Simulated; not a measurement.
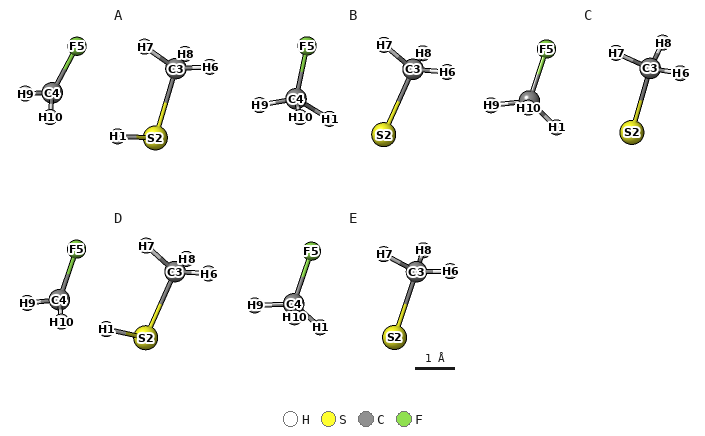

5 geometries from one relaxation of C$_{2}$H$_{6}$FS (multiplicity 2), in shuffled order. A ball-and-stick model, seen at a tilt.

The run was meant to prepare an end point of a later path (reaction) calculation, from a guessed geometry; whether the relaxed structure still is that end point isn't judged here.

All numbers below come from UKS PBE-D4/6-31G. Set-up: collinear spin; force threshold 0.03 eV/Å; at most 50 steps.

Question: Order the frames from highest to lowest energy.

Answer: A, D, B, E, C. They are steps 0, 3, 7, 11, 20, at +110.7 kJ/mol, +98.9 kJ/mol, +31.8 kJ/mol, +3.08 kJ/mol relative to the last. The atom that moves furthest after the best rigid fit is H1 (1.02 Å). By element the largest moves are H 1.02 Å, F 0.56 Å, S 0.54 Å, C 0.31 Å. Among the contacts that change: H1–S2 1.379 → 2.824 Å, H1–C4 2.366 → 1.103 Å, C4–F5 1.395 → 1.453 Å, S2–C3 1.907 → 1.869 Å. New bonds form, among them: H1–C4 (2.37 → 1.10 Å). Bonds break, among them: H1–S2 (1.38 → 2.82 Å). Bond angles that change, for instance: H9–C4–H10 125.0° → 110.6°, F5–C4–H9 115.1° → 108.3°, S2–C3–H8 106.8° → 111.4°. After 18 accepted moves (20 points after the start) the energy has fallen by 110.7 kJ/mol. The largest force component goes from 0.45 to 0.018 eV/Å. The line search rejected the trial steps at points 8, 14 of the run, counted from 0. The forces were under the threshold at step 17 (counted from 0), but the run went on from there.

Limits of the set-up: the start holds two separate molecules, 2.4 Å apart at their closest, whose relative position is a soft coordinate; the basis has no polarisation functions, which atoms past neon need.

The PBE-D4/6-31G relaxation behind this (10 atoms in its input) took 87 s of wall time on one thread of Arm Neoverse V1, with a peak memory of 0.15 GiB. Launch command: `dft run input.yaml --threads 1 --pin off --max-ram 2048MiB --backend cpu --events-out ev --progress --plain --runs-dir out`. The host was shared, and the program was a development build.
